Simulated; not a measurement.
# Ca on Cu(111): change of the work function, part 2 of 3

How does one ordered layer of Ca (fcc site) change the work function of Cu(111), and what dipole does each adsorbate carry?

Plane-wave DFT, PBE, built-in PAW.

So far, work function, upper face (eV): step 2 (the clean slab) 4.79.

## Step 3: Adsorbate added

System of this step: Ca/Cu(111). The cell holds 17 atoms: 16 Cu and 1 Ca. Cell: a = 5.105 Å, b = 5.105 Å, c = 27.062 Å, α = 90.0°, β = 90.0°, γ = 60.0°. Vacuum lies along c.

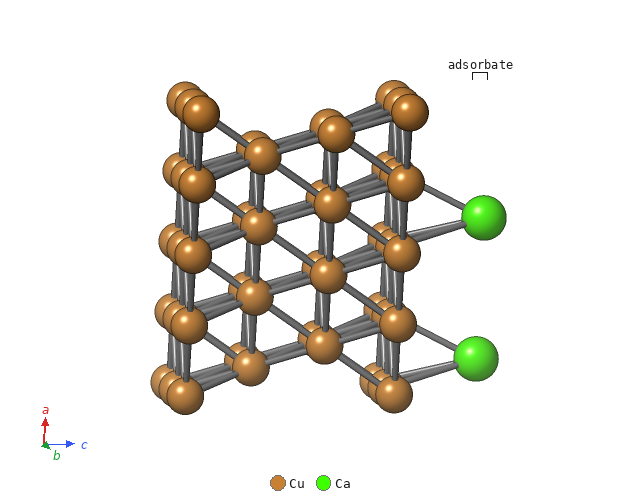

The cell of this step (copper orange, calcium green). 2×1×1 cells are drawn. Some periodic images of atoms are drawn too.

The clean slab as it ended is repeated in the plane and the adsorbate is set on one face; the cell's size fixes the coverage, and the k-mesh shrinks with it to keep the sampling density about even. Adsorbate and upper layers relax, since the dipole depends on the height.

input.yaml reads:

```yaml
crystal:
  lattice:
    - [5.1053109602, 1.0e-10, 0.0]
    - [2.5526554801, 4.4213289858, 0.0]
    - [0.0, 0.0, 27.061992489]
  atoms:
    - { symbol: Cu, position: [0.0, 0.0, 0.3325697472] }
    - { symbol: Cu, position: [0.1666666667, 0.1666666667, 0.409586784] }
    - { symbol: Cu, position: [0.3333333333, 0.3333333333, 0.4866038208] }
    - { symbol: Cu, position: [0.0, 0.0, 0.5636208577] }
    - { symbol: Cu, position: [0.0, 0.5, 0.3325697472] }
    - { symbol: Cu, position: [0.1666666667, 0.6666666667, 0.409586784] }
    - { symbol: Cu, position: [0.3333333333, 0.8333333333, 0.4866038208] }
    - { symbol: Cu, position: [0.0, 0.5, 0.5636208577] }
    - { symbol: Cu, position: [0.5, 0.0, 0.3325697472] }
    - { symbol: Cu, position: [0.6666666667, 0.1666666667, 0.409586784] }
    - { symbol: Cu, position: [0.8333333333, 0.3333333333, 0.4866038208] }
    - { symbol: Cu, position: [0.5, 0.0, 0.5636208577] }
    - { symbol: Cu, position: [0.5, 0.5, 0.3325697472] }
    - { symbol: Cu, position: [0.6666666667, 0.6666666667, 0.409586784] }
    - { symbol: Cu, position: [0.8333333333, 0.8333333333, 0.4866038208] }
    - { symbol: Cu, position: [0.5, 0.5, 0.5636208577] }
    - { symbol: Ca, position: [0.1666666667, 0.1666666667, 0.6674302528] }
kpoints:
  mp_grid: { grid: [6, 6, 1] }
hamiltonian:
  xc: pbe
scf:
  occupations: { method: fermi_dirac, width: 0.1 }
  convergence: { dr2_threshold: 1.0e-08 }
efield:
  axis: 3
  dipole_correction: true
  ramp_position: 0.97
  ramp_width: 0.06
relax:
  f_tol: 0.02
  max_steps: 60
  constraints: [{ sites: [0, 1, 4, 5, 8, 9, 12, 13] }]
output:
  dos: { projected: true, e_range: [-8, 4] }
  write_potential: true
  write_density: true
  volumetric_format: npy
  elf: true
```

Started as:

```bash
$ dft run input.yaml --threads 4 --pin off --max-ram 6144MiB --backend cpu --events-out ev --progress --plain --runs-dir out
```

Numbers of over 12 decimals in the logs are rounded to 6 here.

The program printed:

```text
[...]
Crystal: 17 atoms, lattice volume = 610.850 Å³
Basis set: ecut = 420 eV, 12001 PW (Γ), exchange–correlation on 72×72×384 points (8 copies of the dense FFT grid, shifted against one another)
Bands: 189, of which v1, the nominal top of the filled ones, is band 157 counted from 1 (156 counted from 0)
Symmetry: 6 space group operations
[...]
k-points: 7 of 36 (time reversal used)
[...]
SCF iter   1: F=—  HF=-107816.427662 eV  |F-HF|=—  |Δ(HF+E_count)|=         —  Δρ=4.28e-3  dr2=4.27e0  ethr=1.77e-3  p=0.312 e·Å  D=9.26e-2 V/Å  ΔV_dip=-2.50 eV  dr2_dipole=2.77e0  V_vac-E_F(+/−)=2.33/4.84 eV  ⟨swp⟩=8.4  Hψ=5863  notcnv=0  defer=60
[...]
SCF iter  16: F=-107816.324751 eV  HF=-107816.324751 eV  |F-HF|=3.11e-9  |Δ(HF+E_count)|=   2.15e-9  Δρ=5.25e-7  dr2=1.26e-9  ethr=3.18e-12  p=0.219 e·Å  D=6.49e-2 V/Å  ΔV_dip=-1.76 eV  dr2_dipole=5.61e-11  V_vac-E_F(+/−)=3.02/4.78 eV  ⟨swp⟩=15.7  Hψ=10203  notcnv=0
SCF 1 converged in 16 iterations: F = -107816.324751 eV  dr2 = 1.26e-9
[...]
relax step   1: F+E_penalty+E_count = -107816.32475101 eV  Δ(F+E_penalty+E_count) = +0.000e0 eV  max|allowed force component| = 9.153e-1 eV/Å  Δτ_max = 0.0000 Å  (16 SCF iters, accepted)
[...]
iter 1 solved again at ethr=4.01e-5 eV; its pass at ethr=3.10e-3 eV (dr2=1.26e-1 eV) is discarded
[...]
SCF iter  13: F=-107816.463339 eV  HF=-107816.463339 eV  |F-HF|=1.55e-8  |Δ(HF+E_count)|=   3.99e-8  Δρ=1.10e-6  dr2=9.56e-9  ethr=3.18e-12  p=0.232 e·Å  D=6.88e-2 V/Å  ΔV_dip=-1.86 eV  dr2_dipole=2.60e-11  V_vac-E_F(+/−)=2.92/4.78 eV  ⟨swp⟩=11.9  Hψ=9717  notcnv=0
SCF 2 converged in 13 iterations: F = -107816.463339 eV  dr2 = 9.56e-9
relax step   2: F+E_penalty+E_count = -107816.46333885 eV  Δ(F+E_penalty+E_count) = -1.386e-1 eV  max|allowed force component| = 7.225e-1 eV/Å  Δτ_max = 0.1611 Å  (13 SCF iters, accepted)
SCF iter   1: F=—  HF=-107816.562474 eV  |F-HF|=—  |Δ(HF+E_count)|=         —  Δρ=4.80e-3  dr2=1.20e-1  ethr=3.86e-4  p=0.232 e·Å  D=6.88e-2 V/Å  ΔV_dip=-1.86 eV  dr2_dipole=1.74e-2  V_vac-E_F(+/−)=2.92/4.78 eV  ⟨swp⟩=7.7  Hψ=4410  notcnv=0  defer=85
[...]
SCF iter  14: F=-107816.526411 eV  HF=-107816.526411 eV  |F-HF|=1.32e-8  |Δ(HF+E_count)|=   1.57e-8  Δρ=6.87e-7  dr2=4.08e-9  ethr=3.18e-12  p=0.248 e·Å  D=7.34e-2 V/Å  ΔV_dip=-1.99 eV  dr2_dipole=3.71e-10  V_vac-E_F(+/−)=2.80/4.79 eV  ⟨swp⟩=12.9  Hψ=8856  notcnv=0
SCF 3 converged in 14 iterations: F = -107816.526411 eV  dr2 = 4.08e-9
[...]
relax step   3: F+E_penalty+E_count = -107816.52641107 eV  Δ(F+E_penalty+E_count) = -6.307e-2 eV  max|allowed force component| = 5.509e-1 eV/Å  Δτ_max = 0.1416 Å  (14 SCF iters, accepted)
[...]
relax step   4: F+E_penalty+E_count = -107816.58898910 eV  Δ(F+E_penalty+E_count) = -6.258e-2 eV  max|allowed force component| = 3.239e-1 eV/Å  Δτ_max = 0.1949 Å  (13 SCF iters, accepted)
[...]
relax step   5: F+E_penalty+E_count = -107816.60463305 eV  Δ(F+E_penalty+E_count) = -1.564e-2 eV  max|allowed force component| = 9.471e-2 eV/Å  Δτ_max = 0.0572 Å  (13 SCF iters, accepted)
SCF iter   1: F=—  HF=-107816.606784 eV  |F-HF|=—  |Δ(HF+E_count)|=         —  Δρ=5.44e-4  dr2=2.96e-3  ethr=1.14e-5  p=0.268 e·Å  D=7.92e-2 V/Å  ΔV_dip=-2.14 eV  dr2_dipole=1.91e-4  V_vac-E_F(+/−)=2.65/4.80 eV  ⟨swp⟩=3.3  Hψ=2609  notcnv=0  defer=97
[...]
SCF iter  10: F=-107816.606175 eV  HF=-107816.606175 eV  |F-HF|=5.22e-8  |Δ(HF+E_count)|=   3.66e-8  Δρ=1.10e-6  dr2=9.65e-9  ethr=3.18e-12  p=0.271 e·Å  D=8.03e-2 V/Å  ΔV_dip=-2.17 eV  dr2_dipole=1.17e-9  V_vac-E_F(+/−)=2.63/4.80 eV  ⟨swp⟩=13.7  Hψ=9434  notcnv=0
SCF 6 converged in 10 iterations: F = -107816.606175 eV  dr2 = 9.65e-9
relax step   6: F+E_penalty+E_count = -107816.60617505 eV  Δ(F+E_penalty+E_count) = -1.542e-3 eV  max|allowed force component| = 4.240e-3 eV/Å  Δτ_max = 0.0215 Å  (10 SCF iters, accepted)
NSCF: frozen V_eff on 7 k-points
[...]
WARN: The output density's exchange-correlation potential varies sharply where the density is thin. Do not read a vacuum level from v_tot or v_xc, or from such a field of the output density. On a cell that repeats whose density bears no net charge and no dipole along the vacuum's axis use v_es (v_loc + v_h of the components); under efield.dipole_correction with no amplitude use v_es + v_field, which holds any externa [...]
SCF converged after 10 iterations
Free energy (F): -107816.606175 eV
[...]
Internal energy: -107816.346339 eV  (E = F + TS)
E sigma→0 (E₀):  -107816.476257 eV
Entropy (-TS):   -0.259836 eV (-15.284 meV/atom)
Fermi energy:    3.320386 eV
Dipole field:    D = 0.080310 V/Å  (p = 0.271110 e·Å, saw-weighted, corrected)
Work function:   Φ+ = 2.6263 eV   Φ− = 4.7997 eV
[...]
--- Forces (eV/Å), atoms counted from 1 ---
  atom   1  Cu     0.00744250     0.00429693    -0.01195806
  atom   2  Cu     0.00000000    -0.00000000     0.08341746
  atom   3  Cu     0.00085702     0.00049480    -0.00168777
  atom   4  Cu    -0.00230584    -0.00133128     0.00031766
  atom   5  Cu     0.00000000    -0.00859385    -0.01195806
  atom   6  Cu     0.04595640    -0.02653294    -0.00819314
  atom   7  Cu     0.00000000    -0.00098960    -0.00168777
  atom   8  Cu    -0.00000000     0.00266255     0.00031766
  atom   9  Cu    -0.00744250     0.00429693    -0.01195806
  atom  10  Cu    -0.00000000     0.05306588    -0.00819314
  atom  11  Cu    -0.00085702     0.00049480    -0.00168777
  atom  12  Cu     0.00230584    -0.00133128     0.00031766
  atom  13  Cu     0.00000000    -0.00000000    -0.02497235
  atom  14  Cu    -0.04595640    -0.02653294    -0.00819314
  atom  15  Cu    -0.00000000     0.00000000    -0.00096993
  atom  16  Cu    -0.00000000     0.00000000     0.00291408
  atom  17  Ca     0.00000000    -0.00000000     0.00423972
  max |Σ_I F_I| component: 6.50e-5 eV/Å
--- Band table (eV; the first three rows and the last of 7) ---
  k-point 0: bands = [... 153 lower, 2.9238, 2.9443, 2.9443, 3.3805, 3.8070, 3.8925, 3.8925, 4.3980, ... 28 higher]
  k-point 1: bands = [... 153 lower, 2.5716, 2.9490, 3.0408, 3.0514, 3.5950, 3.6676, 3.6898, 3.7506, ... 28 higher]
  k-point 2: bands = [... 153 lower, 2.5482, 2.6383, 3.1172, 3.1264, 3.5660, 3.5999, 3.6281, 4.4454, ... 28 higher]
  k-point 6: bands = [... 153 lower, 1.6707, 2.3553, 2.4019, 2.4266, 3.9568, 3.9948, 4.0512, 4.5795, ... 28 higher]
--- Relaxed structure (6 steps of the walk, 6 accepted, 0 SCFs on fresh bases) ---
  F+E_penalty+E_count = -107816.60617505 eV   max|allowed force component| = 4.240e-3 eV/Å
  atoms:
    - { symbol: Cu, position: [-1.7959490104491818e-17, -1.7959490104491818e-17, 0.3325697472] }
    - { symbol: Cu, position: [0.166667, 0.166667, 0.409587] }
    - { symbol: Cu, position: [0.334657, 0.334657, 0.486954] }
    - { symbol: Cu, position: [-0.00218993, -0.00218993, 0.562575] }
    - { symbol: Cu, position: [-2.7755575615628914e-17, 0.5, 0.3325697472] }
    - { symbol: Cu, position: [0.166667, 0.666667, 0.409587] }
    - { symbol: Cu, position: [0.334657, 0.830687, 0.486954] }
    - { symbol: Cu, position: [-0.00218993, 0.504380, 0.562575] }
    - { symbol: Cu, position: [0.5, -1.7959490104895715e-17, 0.3325697472] }
    - { symbol: Cu, position: [0.666667, 0.166667, 0.409587] }
    - { symbol: Cu, position: [0.830687, 0.334657, 0.486954] }
    - { symbol: Cu, position: [0.504380, -0.00218993, 0.562575] }
    - { symbol: Cu, position: [0.5, 0.500000, 0.3325697472] }
    - { symbol: Cu, position: [0.666667, 0.666667, 0.409587] }
    - { symbol: Cu, position: [0.833333, 0.833333, 0.485172] }
    - { symbol: Cu, position: [0.5, 0.500000, 0.571068] }
    - { symbol: Ca, position: [0.166667, 0.166667, 0.650365] }
```

The job ended after 6 min (4 threads of Arm Neoverse N1, shared host; peak memory 2.8 GiB).

The steps of the relaxation:

```tsv
step	energy less that of the first step (eV)	largest force component (eV/Å)
1	0.0000	0.9153
2	-0.1386	0.7225
3	-0.2017	0.5509
4	-0.2642	0.3239
5	-0.2799	0.0947
6	-0.2814	0.0042
```

The run keeps the 6 symmetry operations that it works with, so distortions that break them were not tested.

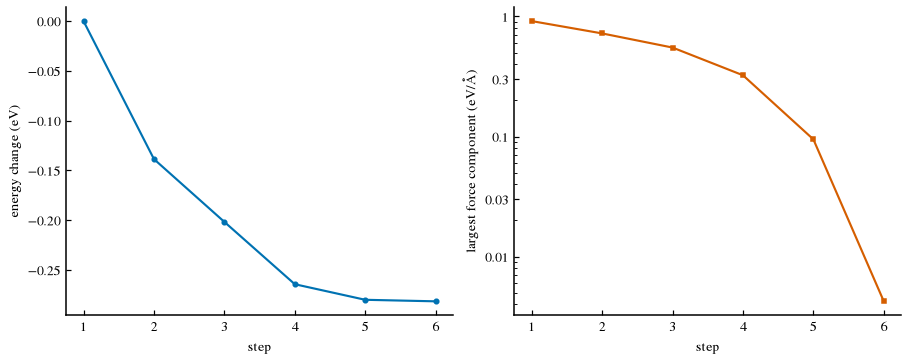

Energy and largest force along the relaxation.

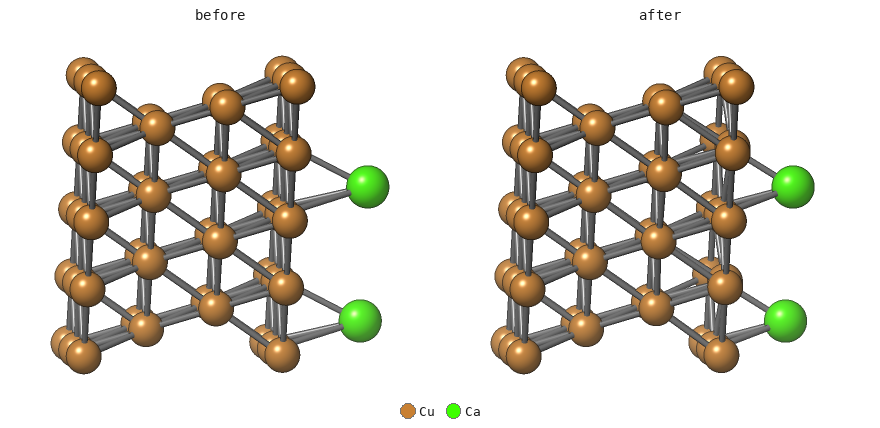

Before and after, at one scale.

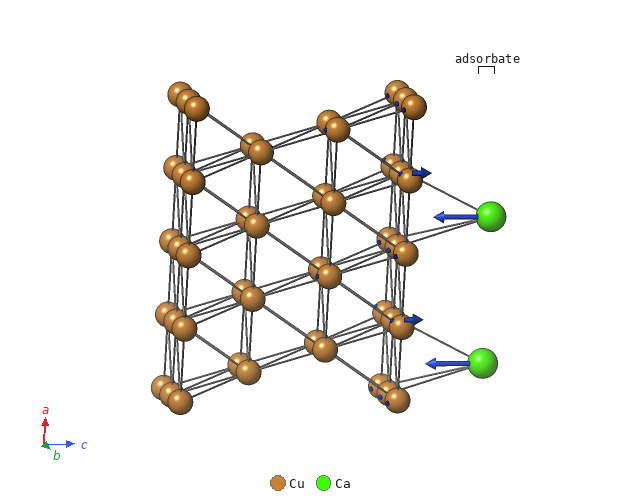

Displacements in the relaxation, exaggerated; the longest in the cell stands for 0.46 Å. 2×1×1 cells are drawn. Some periodic images of atoms are drawn too.

The atoms that moved most (Å):

```tsv
atom	dx	dy	dz	length
Ca17	0.000	0.000	-0.462	0.462
Cu16	0.000	0.000	0.202	0.202
Cu15	0.000	0.000	-0.039	0.039
Cu4	-0.017	-0.010	-0.028	0.034
Cu12	0.017	-0.010	-0.028	0.034
Cu8	0.000	0.019	-0.028	0.034
Cu11	-0.010	0.006	0.009	0.015
Cu7	0.000	-0.012	0.009	0.015
```

The relaxed structure:

```cif
data_structure
_symmetry_space_group_name_H-M 'P 1'
_symmetry_Int_Tables_number 1
_cell_length_a 5.1053
_cell_length_b 5.1053
_cell_length_c 27.0620
_cell_angle_alpha 90.000
_cell_angle_beta 90.000
_cell_angle_gamma 60.000
_cell_volume 610.85
loop_
_atom_site_label
_atom_site_type_symbol
_atom_site_fract_x
_atom_site_fract_y
_atom_site_fract_z
_atom_site_occupancy
Cu1 Cu 0.00000 0.00000 0.33257 1
Cu2 Cu 0.16667 0.16667 0.40959 1
Cu3 Cu 0.33466 0.33466 0.48695 1
Cu4 Cu 0.99781 0.99781 0.56258 1
Cu5 Cu 0.00000 0.50000 0.33257 1
Cu6 Cu 0.16667 0.66667 0.40959 1
Cu7 Cu 0.33466 0.83069 0.48695 1
Cu8 Cu 0.99781 0.50438 0.56258 1
Cu9 Cu 0.50000 0.00000 0.33257 1
Cu10 Cu 0.66667 0.16667 0.40959 1
Cu11 Cu 0.83069 0.33466 0.48695 1
Cu12 Cu 0.50438 0.99781 0.56258 1
Cu13 Cu 0.50000 0.50000 0.33257 1
Cu14 Cu 0.66667 0.66667 0.40959 1
Cu15 Cu 0.83333 0.83333 0.48517 1
Cu16 Cu 0.50000 0.50000 0.57107 1
Ca17 Ca 0.16667 0.16667 0.65037 1
```

Numbers from this step:

- energy at zero smearing: -107816.4763 eV
- work function, upper face: 2.626 eV
- work function, lower face: 4.800 eV
- dipole along the normal: 0.2711 e·Å
- step between the vacuum levels: -2.173 eV

Running mean over 2.084 Å of the planar mean; the ramp of the sawtooth is left out. Table of electron's electrostatic potential energy less the Fermi level by z:

```tsv
z (Å)	electron's electrostatic potential energy less the Fermi level (eV)
4	4.80
5	4.79
6	4.75
7	4.11
8	-2.75
9	-8.57
10	-8.81
11	-8.86
12	-8.84
13	-8.81
14	-8.58
15	-8.65
16	-6.54
17	-1.79
18	-1.95
19	0.597
20	2.15
21	2.52
22	2.61
23	2.62
```

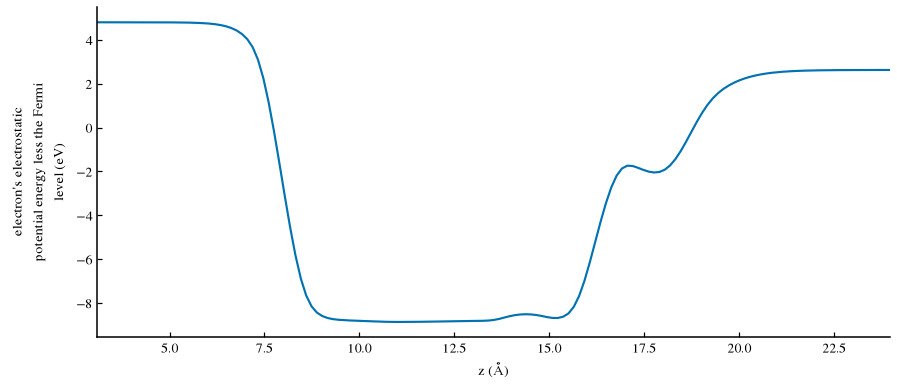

Electron's electrostatic potential energy less the Fermi level against z.

(Part 2 of 3 ends here.)

[Logs are printed without paths, hosts, clocks, repeated set-up lines and the standing remarks that a program may print on its own settings, such as how far it seeks lower states.]

[Hosts, paths, dates, database ids (printed as entryN), source tags and the programs' standing remarks are cut or masked in the printed files.]

[Maps of the electrostatic potential energy from the program leave out the sawtooth potential of an applied field or a dipole correction, so their vacuum need not be flat; planar profiles and work functions include it.]
